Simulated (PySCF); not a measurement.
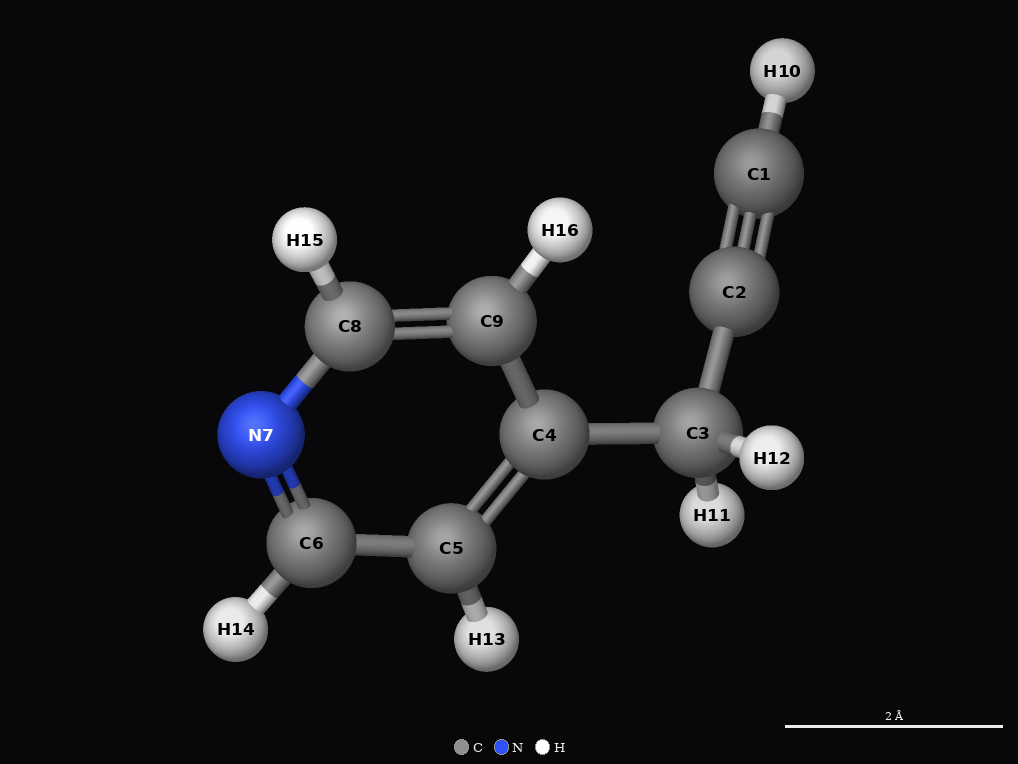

The view is orthographic, and the bar gives the scale. Geometry: an image of a reaction path computed with GFN2-xTB, not a minimum.

Write Cartesian coordinates in Å in the frame of the picture: x to the right, y up, z towards the viewer, origin at the mean of the atomic positions.

```xyz
16
C8H7N
C    2.13   2.03  -1.41
C    1.91   0.94  -0.98
C    1.57  -0.37  -0.45
C    0.15  -0.38   0.07
C   -0.71  -1.44  -0.21
C   -2.01  -1.39   0.28
N   -2.47  -0.39   1.01
C   -1.65   0.62   1.28
C   -0.34   0.67   0.84
H    2.35   2.98  -1.79
H    1.70  -1.13  -1.22
H    2.25  -0.60   0.38
H   -0.39  -2.28  -0.81
H   -2.71  -2.19   0.09
H   -2.07   1.42   1.87
H    0.29   1.51   1.07
```

Timing: the PBE0/pcSseg-1 NMR shielding run behind this (16 atoms in its input) took 24 s on one thread of Arm Neoverse V1, with a peak memory of 0.88 GiB. The host was shared, so the time is rough.
